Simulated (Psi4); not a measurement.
# C3H5 (SMILES [CH2]C=C) at UPBE0/cc-pVTZ (density fitting, sweep point 3)

What is the energy change on altering one bond length of C3H5 at UPBE0/cc-pVTZ (density fitting, sweep point 3)? 

The results are computed with Psi4 1.11.

**1. The molecule**

The species is C3H5 (8 atoms), meant as a doublet with charge 0. SMILES: `[CH2]C=C`. Geometry: relaxed at PBE0-D4/def2-TZVP.

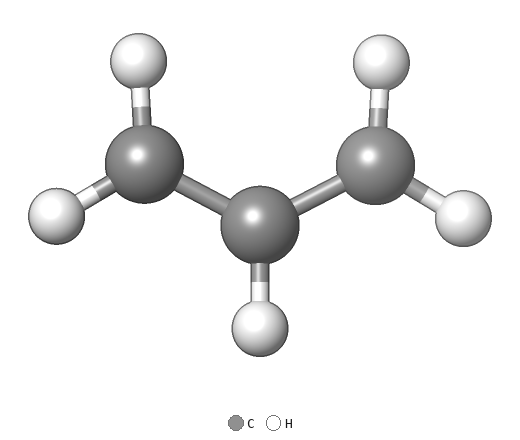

Viewed from a chosen angle; carbon grey, hydrogen white.

**2. The energy at UPBE0/cc-pVTZ (density fitting, sweep point 3)**

Contents of input.in:

```
memory 1600 mb

molecule {
  0 2
  C     -0.86379381     1.81262530    -1.17786629
  C      0.64798709     0.44030619     0.43822749
  C      0.41687358    -2.11630429     0.87551011
  H     -2.37311807     0.90876929    -2.22874299
  H     -0.59356298     3.82159314    -1.44658535
  H      2.13217799     1.44828610     1.44167206
  H     -1.02801101    -3.21914845    -0.07105370
  H      1.66144721    -3.09612728     2.16864970
  units au
  symmetry c1
}

set {
  basis                cc-pVTZ
  reference            uks
  puream               true
  scf_type             df
  dft_radial_points    99
  dft_spherical_points 590
  maxiter              100
}

E = energy('pbe0')
```

Command:

```sh
psi4 -i input.in -o input.out -n 1
```

input.out:

```text
[...]
  Running in c1 symmetry.
[...]
  Nuclear repulsion =   65.147597194519989
[...]
  Multiplicity = 2
[...]
  Nalpha       = 12
  Nbeta        = 11
[...]
    Number of basis functions: 160
[...]
   @DF-UKS iter   1:  -116.87881810906802   -3.92504e-01   4.46113e-03 DIIS/ADIIS
[...]
   @DF-UKS iter   9:  -117.15035527285860   -2.24793e-08   2.73697e-07 DIIS
[...]
   @S^2 Observed:                7.891003988E-01
[...]
    Orbital Energies [Eh]
    ---------------------
    Alpha Occupied:
       1A    -10.231483     2A    -10.231293     3A    -10.230075
       4A     -0.822131     5A     -0.705435     6A     -0.574331
       7A     -0.495178     8A     -0.451508     9A     -0.397832
      10A     -0.371248    11A     -0.341800    12A     -0.215531
    Alpha Virtual:
      13A      0.038664    14A      0.063995    15A      0.082751
      16A      0.092908    17A      0.135530    18A      0.143771
      19A      0.210772    20A      0.268042    21A      0.295160
      22A      0.304268    23A      0.311724    24A      0.328052
      25A      0.347856    26A      0.373490    27A      0.402750
[...]
  @DF-UKS Final Energy:  -117.15035527285860
   => Energetics <=
    Nuclear Repulsion Energy =             65.1475971945199888
    One-Electron Energy =                -285.0559949904566679
    Two-Electron Energy =                 116.3823196942446145
    DFT Exchange-Correlation Energy =     -13.6242771711665451
    Empirical Dispersion Energy =           0.0000000000000000
    VV10 Nonlocal Energy =                  0.0000000000000000
    Total Energy =                       -117.1503552728586044
[...]
 Multipole Moments:
 ------------------------------------------------------------------------------------
     Multipole            Electronic (a.u.)      Nuclear  (a.u.)        Total (a.u.)
 ------------------------------------------------------------------------------------
 L = 1.  Multiply by 2.5417464519 to convert [e a0] to [Debye]
 Dipole X            :          0.2484449           -0.2333307            0.0151142
 Dipole Y            :          0.1689511           -0.1585509            0.0104002
 Dipole Z            :          0.1679650           -0.1577559            0.0102091
 Magnitude           :                                                    0.0209959
[...]
```

It took 32 s on 1 thread of Intel Xeon 6975P-C (Granite Rapids), shared host; peak memory 1.2 GiB.

**3. The distorted shape**

Contents of job.in:

```
memory 1600 mb

molecule geom {
  0 2
  C     -1.07997659     0.20546236    -0.96289294
  C      0.43180431    -1.16685675     0.65320084
  C      0.20069080    -3.72346722     1.09048347
  H     -2.58930085    -0.69839364    -2.01376964
  H     -0.59356298     3.82159314    -1.44658535
  H      1.91599521    -0.15887683     1.65664541
  H     -1.24419379    -4.82631139     0.14391965
  H      1.44526443    -4.70329022     2.38362305
  units bohr
  symmetry c1
}

set globals {
  basis cc-pVTZ
  reference uks
  puream true
  scf_type df
  dft_radial_points 99
  dft_spherical_points 590
  maxiter 100
}

e, wfn = energy('pbe0', return_wfn=True)
```

Command:

```sh
psi4 -i job.in -o job.out -n 1
```

job.out:

```text
[...]
  Running in c1 symmetry.
[...]
  Nuclear repulsion =   63.109861208464032
[...]
  Multiplicity = 2
[...]
  Nalpha       = 12
  Nbeta        = 11
[...]
    Number of basis functions: 160
[...]
   @DF-UKS iter   1:  -116.60783728941945   -3.15278e-01   4.97784e-03 ADIIS/DIIS
[...]
   @DF-UKS iter  13:  -117.01533208797105   -5.30498e-07   9.61495e-07 DIIS
[...]
   @S^2 Observed:                9.319062658E-01
[...]
    Orbital Energies [Eh]
    ---------------------
    Alpha Occupied:
       1A    -10.287520     2A    -10.242622     3A    -10.241894
       4A     -0.832224     5A     -0.703327     6A     -0.579377
       7A     -0.476921     8A     -0.463947     9A     -0.387217
      10A     -0.352612    11A     -0.309947    12A     -0.226207
    Alpha Virtual:
      13A     -0.064742    14A      0.031939    15A      0.072228
      16A      0.077695    17A      0.112629    18A      0.135139
      19A      0.205240    20A      0.262823    21A      0.283686
      22A      0.287791    23A      0.301832    24A      0.319870
      25A      0.338319    26A      0.347644    27A      0.388945
[...]
  @DF-UKS Final Energy:  -117.01533208797105
   => Energetics <=
    Nuclear Repulsion Energy =             63.1098612084640322
    One-Electron Energy =                -280.7602647611327029
    Two-Electron Energy =                 114.1318603793830277
    DFT Exchange-Correlation Energy =     -13.4967889146853892
    Empirical Dispersion Energy =           0.0000000000000000
    VV10 Nonlocal Energy =                  0.0000000000000000
    Total Energy =                       -117.0153320879710463
[...]
 Multipole Moments:
 ------------------------------------------------------------------------------------
     Multipole            Electronic (a.u.)      Nuclear  (a.u.)        Total (a.u.)
 ------------------------------------------------------------------------------------
 L = 1.  Multiply by 2.5417464519 to convert [e a0] to [Debye]
 Dipole X            :          0.1645527           -0.1392536            0.0252990
 Dipole Y            :         -0.8375671            0.5408443           -0.2967228
 Dipole Z            :          0.3460866           -0.2513067            0.0947799
 Magnitude           :                                                    0.3125183
[...]
```

Wall time 49 s (1 thread of Intel Xeon 6975P-C (Granite Rapids), shared host); peak memory 1.2 GiB.

**4. Results**

At UPBE0/cc-pVTZ (density fitting, sweep point 3):

```
                                                         quantity          value
                                        first shape: total energy  -117.15036 Eh
                                       first shape: dipole moment         0.05 D
                  first shape: HOMO energy (highest over α and β)       -5.86 eV
                   first shape: LUMO energy (lowest over α and β)       -1.93 eV
                                                first shape: ⟨S²⟩          0.789
                                    distorted shape: total energy  -117.01533 Eh
                                   distorted shape: dipole moment         0.79 D
              distorted shape: HOMO energy (highest over α and β)       -6.16 eV
               distorted shape: LUMO energy (lowest over α and β)       -2.01 eV
                                            distorted shape: ⟨S²⟩          0.932
energy change with the C1–H5 bond stretched from 1.082 to 1.948 Å       3.674 eV
```

What this shows: With the C1–H5 bond stretched from 1.082 to 1.948 Å the energy rises by 3.67 eV (85 kcal/mol). ⟨S²⟩ (distorted shape) is 0.93 where a pure doublet has 0.75: the reference is spin-contaminated.
